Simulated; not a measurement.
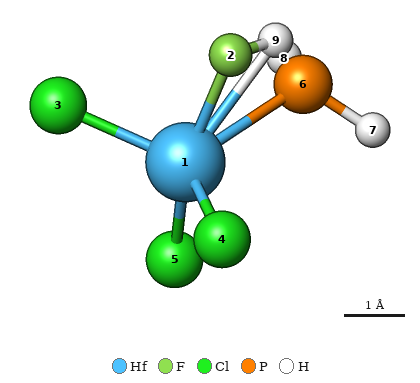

Fig. 1: The input geometry (ball-and-stick view, seen at a tilt; atoms are numbered from 1 in the order of the input). Sticks mark near contacts.

**Molecular dynamics, with input and output: HfPH₃Cl₃F (part 1 of 5)**

HfPH₃Cl₃F, computed with RKS PBE0-D4/def2-SVP.

It belongs to a series of runs on one base structure; here: dynamics from the highest image of the converged band. Figures and captions count atoms from 1; the log counts them from 0 in places.

Output:
```
Engine: dft, x86_64-unknown-linux-gnu
Functional definition: PBE0
  parameter a = 0.25
  parameter kappa = 0.804
  parameter beta = 0.06672455060314922
  exchange = (1 - a)*pbe_x(kappa = kappa, mu = beta*pi^2/3) + a*exact_x
  correlation = pbe_c(beta = beta)
1341 factors; integrals over basis functions are off by at most 2.8e-4 eV
mean field evaluation 1: about -50898.5035 eV, gradient 3.2e1 eV
mean field evaluation 2: about -50893.5801 eV, gradient 5.9e1 eV
mean field evaluation 4: about -50900.6080 eV, gradient 2.7e0 eV
mean field evaluation 8: about -50900.6711 eV, gradient 8.0e-2 eV
mean field evaluation 16: about -50900.6712 eV, gradient 3.8e-5 eV
mean field -50900.67115799 eV, -1870.5651633422 hartree, gradient 3.8e-5 eV, S^2 0.000000; 0 other end points of the search recorded, 0 dependent functions left out
the calculation of the forces begins
reference -50900.67121687 eV, -1870.5651655057 hartree; 45, 45 occupied and 88, 88 virtual orbitals, 1341 factors
md step     0: t =     0.00 fs  T =   100.0 K  F+E_penalty+E_count = -50900.94338780 eV  E_kin = 0.090482 eV  conserved = -50900.85290580 eV  (28 SCF iters)
these checks for a lower state are left out or cut short: starts, cluster_reference, orbital_swaps, neighbouring_geometries, increment
1341 factors; integrals over basis functions are off by at most 2.9e-4 eV
mean field -50900.67004121 eV, -1870.5651223010 hartree, gradient 1.6e-5 eV, S^2 0.000000; 0 other end points of the search recorded, 0 dependent functions left out
the calculation of the forces begins
reference -50900.67010007 eV, -1870.5651244643 hartree; 45, 45 occupied and 88, 88 virtual orbitals, 1341 factors
md step     1: t =     0.50 fs  T =    98.9 K  F+E_penalty+E_count = -50900.94234152 eV  E_kin = 0.089448 eV  conserved = -50900.85289342 eV  (34 SCF iters)
[... from here on the SCF iterations and repeated set-up lines of each step are left out, up to the last step ...]
md step     2: t =     1.00 fs  T =    95.7 K  F+E_penalty+E_count = -50900.93942836 eV  E_kin = 0.086566 eV  conserved = -50900.85286201 eV  (34 SCF iters)
md step     3: t =     1.50 fs  T =    91.0 K  F+E_penalty+E_count = -50900.93513929 eV  E_kin = 0.082321 eV  conserved = -50900.85281846 eV  (34 SCF iters)
md step     4: t =     2.00 fs  T =    85.5 K  F+E_penalty+E_count = -50900.93015994 eV  E_kin = 0.077388 eV  conserved = -50900.85277146 eV  (34 SCF iters)
md step     5: t =     2.50 fs  T =    80.1 K  F+E_penalty+E_count = -50900.92523290 eV  E_kin = 0.072503 eV  conserved = -50900.85272996 eV  (34 SCF iters)
md step     6: t =     3.00 fs  T =    75.5 K  F+E_penalty+E_count = -50900.92101751 eV  E_kin = 0.068316 eV  conserved = -50900.85270102 eV  (34 SCF iters)
md step     7: t =     3.50 fs  T =    72.2 K  F+E_penalty+E_count = -50900.91797474 eV  E_kin = 0.065286 eV  conserved = -50900.85268909 eV  (34 SCF iters)
md step     8: t =     4.00 fs  T =    70.3 K  F+E_penalty+E_count = -50900.91629572 eV  E_kin = 0.063600 eV  conserved = -50900.85269523 eV  (34 SCF iters)
md step     9: t =     4.50 fs  T =    69.8 K  F+E_penalty+E_count = -50900.91588564 eV  E_kin = 0.063169 eV  conserved = -50900.85271685 eV  (34 SCF iters)
md step    10: t =     5.00 fs  T =    70.4 K  F+E_penalty+E_count = -50900.91640401 eV  E_kin = 0.063655 eV  conserved = -50900.85274863 eV  (34 SCF iters)
md step    11: t =     5.50 fs  T =    71.4 K  F+E_penalty+E_count = -50900.91735048 eV  E_kin = 0.064567 eV  conserved = -50900.85278332 eV  (33 SCF iters)
md step    12: t =     6.00 fs  T =    72.2 K  F+E_penalty+E_count = -50900.91817980 eV  E_kin = 0.065367 eV  conserved = -50900.85281313 eV  (33 SCF iters)
md step    13: t =     6.50 fs  T =    72.5 K  F+E_penalty+E_count = -50900.91842426 eV  E_kin = 0.065593 eV  conserved = -50900.85283152 eV  (33 SCF iters)
md step    14: t =     7.00 fs  T =    71.8 K  F+E_penalty+E_count = -50900.91779988 eV  E_kin = 0.064966 eV  conserved = -50900.85283392 eV  (33 SCF iters)
md step    15: t =     7.50 fs  T =    70.1 K  F+E_penalty+E_count = -50900.91627667 eV  E_kin = 0.063457 eV  conserved = -50900.85281925 eV  (33 SCF iters)
md step    16: t =     8.00 fs  T =    67.8 K  F+E_penalty+E_count = -50900.91409393 eV  E_kin = 0.061303 eV  conserved = -50900.85279048 eV  (29 SCF iters)
md step    17: t =     8.50 fs  T =    65.2 K  F+E_penalty+E_count = -50900.91171138 eV  E_kin = 0.058957 eV  conserved = -50900.85275452 eV  (33 SCF iters)
md step    18: t =     9.00 fs  T =    63.0 K  F+E_penalty+E_count = -50900.90969923 eV  E_kin = 0.056978 eV  conserved = -50900.85272094 eV  (33 SCF iters)
md step    19: t =     9.50 fs  T =    61.8 K  F+E_penalty+E_count = -50900.90858771 eV  E_kin = 0.055888 eV  conserved = -50900.85269963 eV  (34 SCF iters)
md step    20: t =    10.00 fs  T =    61.9 K  F+E_penalty+E_count = -50900.90871299 eV  E_kin = 0.056015 eV  conserved = -50900.85269790 eV  (34 SCF iters)
md step    21: t =    10.50 fs  T =    63.4 K  F+E_penalty+E_count = -50900.91010405 eV  E_kin = 0.057386 eV  conserved = -50900.85271803 eV  (34 SCF iters)
md step    22: t =    11.00 fs  T =    66.0 K  F+E_penalty+E_count = -50900.91244796 eV  E_kin = 0.059692 eV  conserved = -50900.85275616 eV  (34 SCF iters)
md step    23: t =    11.50 fs  T =    68.9 K  F+E_penalty+E_count = -50900.91514913 eV  E_kin = 0.062346 eV  conserved = -50900.85280359 eV  (34 SCF iters)
md step    24: t =    12.00 fs  T =    71.4 K  F+E_penalty+E_count = -50900.91746705 eV  E_kin = 0.064618 eV  conserved = -50900.85284880 eV  (33 SCF iters)
md step    25: t =    12.50 fs  T =    72.7 K  F+E_penalty+E_count = -50900.91869525 eV  E_kin = 0.065814 eV  conserved = -50900.85288080 eV  (33 SCF iters)
md step    26: t =    13.00 fs  T =    72.3 K  F+E_penalty+E_count = -50900.91833200 eV  E_kin = 0.065440 eV  conserved = -50900.85289208 eV  (33 SCF iters)
md step    27: t =    13.50 fs  T =    70.0 K  F+E_penalty+E_count = -50900.91619949 eV  E_kin = 0.063320 eV  conserved = -50900.85287996 eV  (34 SCF iters)
md step    28: t =    14.00 fs  T =    65.9 K  F+E_penalty+E_count = -50900.91248682 eV  E_kin = 0.059640 eV  conserved = -50900.85284704 eV  (34 SCF iters)
md step    29: t =    14.50 fs  T =    60.7 K  F+E_penalty+E_count = -50900.90771118 eV  E_kin = 0.054911 eV  conserved = -50900.85280016 eV  (34 SCF iters)
md step    30: t =    15.00 fs  T =    55.1 K  F+E_penalty+E_count = -50900.90261086 eV  E_kin = 0.049862 eV  conserved = -50900.85274884 eV  (34 SCF iters)
md step    31: t =    15.50 fs  T =    50.1 K  F+E_penalty+E_count = -50900.89799555 eV  E_kin = 0.045292 eV  conserved = -50900.85270324 eV  (34 SCF iters)
md step    32: t =    16.00 fs  T =    46.3 K  F+E_penalty+E_count = -50900.89458560 eV  E_kin = 0.041913 eV  conserved = -50900.85267219 eV  (26 SCF iters)
md step    33: t =    16.50 fs  T =    44.4 K  F+E_penalty+E_count = -50900.89287240 eV  E_kin = 0.040211 eV  conserved = -50900.85266144 eV  (26 SCF iters)
md step    34: t =    17.00 fs  T =    44.6 K  F+E_penalty+E_count = -50900.89302670 eV  E_kin = 0.040354 eV  conserved = -50900.85267272 eV  (29 SCF iters)
md step    35: t =    17.50 fs  T =    46.6 K  F+E_penalty+E_count = -50900.89487078 eV  E_kin = 0.042167 eV  conserved = -50900.85270350 eV  (26 SCF iters)
md step    36: t =    18.00 fs  T =    49.9 K  F+E_penalty+E_count = -50900.89791781 eV  E_kin = 0.045170 eV  conserved = -50900.85274768 eV  (26 SCF iters)
md step    37: t =    18.50 fs  T =    53.8 K  F+E_penalty+E_count = -50900.90146838 eV  E_kin = 0.048671 eV  conserved = -50900.85279691 eV  (33 SCF iters)
md step    38: t =    19.00 fs  T =    57.4 K  F+E_penalty+E_count = -50900.90474425 eV  E_kin = 0.051903 eV  conserved = -50900.85284174 eV  (33 SCF iters)
md step    39: t =    19.50 fs  T =    59.9 K  F+E_penalty+E_count = -50900.90703630 eV  E_kin = 0.054163 eV  conserved = -50900.85287377 eV  (33 SCF iters)
md step    40: t =    20.00 fs  T =    60.7 K  F+E_penalty+E_count = -50900.90783939 eV  E_kin = 0.054953 eV  conserved = -50900.85288665 eV  (33 SCF iters)
md step    41: t =    20.50 fs  T =    59.8 K  F+E_penalty+E_count = -50900.90695244 eV  E_kin = 0.054075 eV  conserved = -50900.85287750 eV  (33 SCF iters)
md step    42: t =    21.00 fs  T =    57.1 K  F+E_penalty+E_count = -50900.90452353 eV  E_kin = 0.051676 eV  conserved = -50900.85284764 eV  (33 SCF iters)
md step    43: t =    21.50 fs  T =    53.3 K  F+E_penalty+E_count = -50900.90102740 eV  E_kin = 0.048225 eV  conserved = -50900.85280278 eV  (33 SCF iters)
md step    44: t =    22.00 fs  T =    49.1 K  F+E_penalty+E_count = -50900.89717339 eV  E_kin = 0.044421 eV  conserved = -50900.85275237 eV  (33 SCF iters)
md step    45: t =    22.50 fs  T =    45.4 K  F+E_penalty+E_count = -50900.89375678 eV  E_kin = 0.041049 eV  conserved = -50900.85270744 eV  (26 SCF iters)
md step    46: t =    23.00 fs  T =    42.9 K  F+E_penalty+E_count = -50900.89148510 eV  E_kin = 0.038807 eV  conserved = -50900.85267801 eV  (26 SCF iters)
md step    47: t =    23.50 fs  T =    42.2 K  F+E_penalty+E_count = -50900.89082209 eV  E_kin = 0.038152 eV  conserved = -50900.85267014 eV  (26 SCF iters)
md step    48: t =    24.00 fs  T =    43.3 K  F+E_penalty+E_count = -50900.89189288 eV  E_kin = 0.039209 eV  conserved = -50900.85268422 eV  (26 SCF iters)
md step    49: t =    24.50 fs  T =    46.2 K  F+E_penalty+E_count = -50900.89447744 eV  E_kin = 0.041762 eV  conserved = -50900.85271500 eV  (27 SCF iters)
md step    50: t =    25.00 fs  T =    50.1 K  F+E_penalty+E_count = -50900.89809215 eV  E_kin = 0.045339 eV  conserved = -50900.85275334 eV  (27 SCF iters)
md step    51: t =    25.50 fs  T =    54.5 K  F+E_penalty+E_count = -50900.90213186 eV  E_kin = 0.049343 eV  conserved = -50900.85278916 eV  (26 SCF iters)
md step    52: t =    26.00 fs  T =    58.8 K  F+E_penalty+E_count = -50900.90602734 eV  E_kin = 0.053213 eV  conserved = -50900.85281447 eV  (27 SCF iters)
md step    53: t =    26.50 fs  T =    62.5 K  F+E_penalty+E_count = -50900.90937283 eV  E_kin = 0.056548 eV  conserved = -50900.85282530 eV  (26 SCF iters)
md step    54: t =    27.00 fs  T =    65.4 K  F+E_penalty+E_count = -50900.91199191 eV  E_kin = 0.059170 eV  conserved = -50900.85282236 eV  (29 SCF iters)
md step    55: t =    27.50 fs  T =    67.6 K  F+E_penalty+E_count = -50900.91393100 eV  E_kin = 0.061121 eV  conserved = -50900.85281031 eV  (27 SCF iters)
md step    56: t =    28.00 fs  T =    69.2 K  F+E_penalty+E_count = -50900.91539037 eV  E_kin = 0.062594 eV  conserved = -50900.85279615 eV  (33 SCF iters)
md step    57: t =    28.50 fs  T =    70.5 K  F+E_penalty+E_count = -50900.91661904 eV  E_kin = 0.063832 eV  conserved = -50900.85278681 eV  (33 SCF iters)
md step    58: t =    29.00 fs  T =    71.9 K  F+E_penalty+E_count = -50900.91780968 eV  E_kin = 0.065023 eV  conserved = -50900.85278646 eV  (33 SCF iters)
md step    59: t =    29.50 fs  T =    73.2 K  F+E_penalty+E_count = -50900.91903283 eV  E_kin = 0.066238 eV  conserved = -50900.85279479 eV  (33 SCF iters)
md step    60: t =    30.00 fs  T =    74.5 K  F+E_penalty+E_count = -50900.92023846 eV  E_kin = 0.067432 eV  conserved = -50900.85280643 eV  (33 SCF iters)
md step    61: t =    30.50 fs  T =    75.7 K  F+E_penalty+E_count = -50900.92133162 eV  E_kin = 0.068519 eV  conserved = -50900.85281308 eV  (33 SCF iters)
md step    62: t =    31.00 fs  T =    76.8 K  F+E_penalty+E_count = -50900.92229180 eV  E_kin = 0.069484 eV  conserved = -50900.85280757 eV  (33 SCF iters)
md step    63: t =    31.50 fs  T =    77.9 K  F+E_penalty+E_count = -50900.92327127 eV  E_kin = 0.070482 eV  conserved = -50900.85278907 eV  (33 SCF iters)
md step    64: t =    32.00 fs  T =    79.4 K  F+E_penalty+E_count = -50900.92459679 eV  E_kin = 0.071831 eV  conserved = -50900.85276625 eV  (33 SCF iters)
md step    65: t =    32.50 fs  T =    81.7 K  F+E_penalty+E_count = -50900.92663561 eV  E_kin = 0.073882 eV  conserved = -50900.85275396 eV  (33 SCF iters)
md step    66: t =    33.00 fs  T =    84.9 K  F+E_penalty+E_count = -50900.92957492 eV  E_kin = 0.076810 eV  conserved = -50900.85276511 eV  (34 SCF iters)
md step    67: t =    33.50 fs  T =    88.9 K  F+E_penalty+E_count = -50900.93324004 eV  E_kin = 0.080439 eV  conserved = -50900.85280078 eV  (34 SCF iters)
md step    68: t =    34.00 fs  T =    93.1 K  F+E_penalty+E_count = -50900.93708440 eV  E_kin = 0.084237 eV  conserved = -50900.85284790 eV  (34 SCF iters)
md step    69: t =    34.50 fs  T =    96.7 K  F+E_penalty+E_count = -50900.94038482 eV  E_kin = 0.087498 eV  conserved = -50900.85288653 eV  (34 SCF iters)
md step    70: t =    35.00 fs  T =    99.1 K  F+E_penalty+E_count = -50900.94254247 eV  E_kin = 0.089642 eV  conserved = -50900.85290041 eV  (33 SCF iters)
md step    71: t =    35.50 fs  T =   100.0 K  F+E_penalty+E_count = -50900.94332912 eV  E_kin = 0.090444 eV  conserved = -50900.85288505 eV  (33 SCF iters)
md step    72: t =    36.00 fs  T =    99.6 K  F+E_penalty+E_count = -50900.94296033 eV  E_kin = 0.090112 eV  conserved = -50900.85284803 eV  (29 SCF iters)
md step    73: t =    36.50 fs  T =    98.6 K  F+E_penalty+E_count = -50900.94198617 eV  E_kin = 0.089182 eV  conserved = -50900.85280370 eV  (34 SCF iters)
md step    74: t =    37.00 fs  T =    97.6 K  F+E_penalty+E_count = -50900.94107814 eV  E_kin = 0.088312 eV  conserved = -50900.85276604 eV  (34 SCF iters)
md step    75: t =    37.50 fs  T =    97.3 K  F+E_penalty+E_count = -50900.94081735 eV  E_kin = 0.088074 eV  conserved = -50900.85274315 eV  (34 SCF iters)
md step    76: t =    38.00 fs  T =    98.2 K  F+E_penalty+E_count = -50900.94156152 eV  E_kin = 0.088825 eV  conserved = -50900.85273701 eV  (34 SCF iters)
md step    77: t =    38.50 fs  T =   100.2 K  F+E_penalty+E_count = -50900.94340912 eV  E_kin = 0.090664 eV  conserved = -50900.85274476 eV  (34 SCF iters)
md step    78: t =    39.00 fs  T =   103.3 K  F+E_penalty+E_count = -50900.94623823 eV  E_kin = 0.093476 eV  conserved = -50900.85276181 eV  (34 SCF iters)
md step    79: t =    39.50 fs  T =   107.2 K  F+E_penalty+E_count = -50900.94977398 eV  E_kin = 0.096989 eV  conserved = -50900.85278472 eV  (33 SCF iters)
md step    80: t =    40.00 fs  T =   111.4 K  F+E_penalty+E_count = -50900.95364380 eV  E_kin = 0.100831 eV  conserved = -50900.85281245 eV  (33 SCF iters)
md step    81: t =    40.50 fs  T =   115.6 K  F+E_penalty+E_count = -50900.95740175 eV  E_kin = 0.104557 eV  conserved = -50900.85284511 eV  (33 SCF iters)
md step    82: t =    41.00 fs  T =   119.0 K  F+E_penalty+E_count = -50900.96053627 eV  E_kin = 0.107654 eV  conserved = -50900.85288218 eV  (33 SCF iters)
md step    83: t =    41.50 fs  T =   121.1 K  F+E_penalty+E_count = -50900.96249715 eV  E_kin = 0.109579 eV  conserved = -50900.85291801 eV  (33 SCF iters)
md step    84: t =    42.00 fs  T =   121.4 K  F+E_penalty+E_count = -50900.96279458 eV  E_kin = 0.109855 eV  conserved = -50900.85293992 eV  (33 SCF iters)
md step    85: t =    42.50 fs  T =   119.7 K  F+E_penalty+E_count = -50900.96119647 eV  E_kin = 0.108266 eV  conserved = -50900.85293034 eV  (33 SCF iters)
md step    86: t =    43.00 fs  T =   116.2 K  F+E_penalty+E_count = -50900.95798598 eV  E_kin = 0.105110 eV  conserved = -50900.85287560 eV  (33 SCF iters)
md step    87: t =    43.50 fs  T =   112.0 K  F+E_penalty+E_count = -50900.95414101 eV  E_kin = 0.101361 eV  conserved = -50900.85277989 eV  (33 SCF iters)
md step    88: t =    44.00 fs  T =   108.9 K  F+E_penalty+E_count = -50900.95123303 eV  E_kin = 0.098558 eV  conserved = -50900.85267511 eV  (33 SCF iters)
md step    89: t =    44.50 fs  T =   108.6 K  F+E_penalty+E_count = -50900.95091746 eV  E_kin = 0.098305 eV  conserved = -50900.85261284 eV  (34 SCF iters)
md step    90: t =    45.00 fs  T =   112.2 K  F+E_penalty+E_count = -50900.95415176 eV  E_kin = 0.101516 eV  conserved = -50900.85263581 eV  (29 SCF iters)
md step    91: t =    45.50 fs  T =   119.2 K  F+E_penalty+E_count = -50900.96056631 eV  E_kin = 0.107820 eV  conserved = -50900.85274655 eV  (34 SCF iters)
md step    92: t =    46.00 fs  T =   127.7 K  F+E_penalty+E_count = -50900.96843667 eV  E_kin = 0.115535 eV  conserved = -50900.85290155 eV  (34 SCF iters)
md step    93: t =    46.50 fs  T =   135.2 K  F+E_penalty+E_count = -50900.97534342 eV  E_kin = 0.122307 eV  conserved = -50900.85303621 eV  (33 SCF iters)
md step    94: t =    47.00 fs  T =   139.3 K  F+E_penalty+E_count = -50900.97915263 eV  E_kin = 0.126052 eV  conserved = -50900.85310060 eV  (33 SCF iters)
md step    95: t =    47.50 fs  T =   138.9 K  F+E_penalty+E_count = -50900.97879242 eV  E_kin = 0.125713 eV  conserved = -50900.85307921 eV  (33 SCF iters)
md step    96: t =    48.00 fs  T =   134.3 K  F+E_penalty+E_count = -50900.97451851 eV  E_kin = 0.121530 eV  conserved = -50900.85298854 eV  (33 SCF iters)
md step    97: t =    48.50 fs  T =   126.9 K  F+E_penalty+E_count = -50900.96768843 eV  E_kin = 0.114827 eV  conserved = -50900.85286130 eV  (33 SCF iters)
md step    98: t =    49.00 fs  T =   118.8 K  F+E_penalty+E_count = -50900.96025932 eV  E_kin = 0.107526 eV  conserved = -50900.85273351 eV  (34 SCF iters)
md step    99: t =    49.50 fs  T =   112.3 K  F+E_penalty+E_count = -50900.95422611 eV  E_kin = 0.101592 eV  conserved = -50900.85263427 eV  (34 SCF iters)
md step   100: t =    50.00 fs  T =   108.9 K  F+E_penalty+E_count = -50900.95114955 eV  E_kin = 0.098566 eV  conserved = -50900.85258329 eV  (34 SCF iters)
md step   101: t =    50.50 fs  T =   109.7 K  F+E_penalty+E_count = -50900.95183465 eV  E_kin = 0.099245 eV  conserved = -50900.85258978 eV  (34 SCF iters)
md step   102: t =    51.00 fs  T =   114.4 K  F+E_penalty+E_count = -50900.95617741 eV  E_kin = 0.103524 eV  conserved = -50900.85265320 eV  (34 SCF iters)
md step   103: t =    51.50 fs  T =   122.0 K  F+E_penalty+E_count = -50900.96317388 eV  E_kin = 0.110410 eV  conserved = -50900.85276378 eV  (34 SCF iters)
md step   104: t =    52.00 fs  T =   130.6 K  F+E_penalty+E_count = -50900.97108479 eV  E_kin = 0.118182 eV  conserved = -50900.85290232 eV  (33 SCF iters)
md step   105: t =    52.50 fs  T =   137.8 K  F+E_penalty+E_count = -50900.97775733 eV  E_kin = 0.124718 eV  conserved = -50900.85303930 eV  (33 SCF iters)
md step   106: t =    53.00 fs  T =   141.4 K  F+E_penalty+E_count = -50900.98110759 eV  E_kin = 0.127972 eV  conserved = -50900.85313605 eV  (33 SCF iters)
md step   107: t =    53.50 fs  T =   139.9 K  F+E_penalty+E_count = -50900.97973293 eV  E_kin = 0.126581 eV  conserved = -50900.85315215 eV  (33 SCF iters)
md step   108: t =    54.00 fs  T =   133.1 K  F+E_penalty+E_count = -50900.97352389 eV  E_kin = 0.120461 eV  conserved = -50900.85306304 eV  (29 SCF iters)
md step   109: t =    54.50 fs  T =   122.8 K  F+E_penalty+E_count = -50900.96400056 eV  E_kin = 0.111117 eV  conserved = -50900.85288376 eV  (33 SCF iters)
md step   110: t =    55.00 fs  T =   112.0 K  F+E_penalty+E_count = -50900.95403219 eV  E_kin = 0.101353 eV  conserved = -50900.85267968 eV  (34 SCF iters)
md step   111: t =    55.50 fs  T =   104.2 K  F+E_penalty+E_count = -50900.94680834 eV  E_kin = 0.094265 eV  conserved = -50900.85254381 eV  (34 SCF iters)
md step   112: t =    56.00 fs  T =   101.6 K  F+E_penalty+E_count = -50900.94443270 eV  E_kin = 0.091891 eV  conserved = -50900.85254167 eV  (34 SCF iters)
md step   113: t =    56.50 fs  T =   104.2 K  F+E_penalty+E_count = -50900.94694698 eV  E_kin = 0.094280 eV  conserved = -50900.85266675 eV  (34 SCF iters)
md step   114: t =    57.00 fs  T =   110.1 K  F+E_penalty+E_count = -50900.95242753 eV  E_kin = 0.099581 eV  conserved = -50900.85284694 eV  (34 SCF iters)
md step   115: t =    57.50 fs  T =   116.1 K  F+E_penalty+E_count = -50900.95805659 eV  E_kin = 0.105060 eV  conserved = -50900.85299687 eV  (33 SCF iters)
md step   116: t =    58.00 fs  T =   119.8 K  F+E_penalty+E_count = -50900.96142413 eV  E_kin = 0.108359 eV  conserved = -50900.85306535 eV  (33 SCF iters)
md step   117: t =    58.50 fs  T =   119.7 K  F+E_penalty+E_count = -50900.96134406 eV  E_kin = 0.108295 eV  conserved = -50900.85304895 eV  (33 SCF iters)
md step   118: t =    59.00 fs  T =   116.0 K  F+E_penalty+E_count = -50900.95796203 eV  E_kin = 0.104988 eV  conserved = -50900.85297401 eV  (33 SCF iters)
md step   119: t =    59.50 fs  T =   110.0 K  F+E_penalty+E_count = -50900.95237888 eV  E_kin = 0.099504 eV  conserved = -50900.85287504 eV  (33 SCF iters)
```

Run time: the PBE0-D4/def2-SVP dynamics run behind this (9 atoms in its input) took 5.7 min of wall time on 4 threads of Intel Xeon 6975P-C (Granite Rapids), with a peak memory of 0.41 GiB. The command was `dft run input.yaml --threads 4 --pin off --max-ram 5120MiB --backend cpu --events-out ev --progress --plain --runs-dir out`. The host was shared with other jobs. The program was a development build.
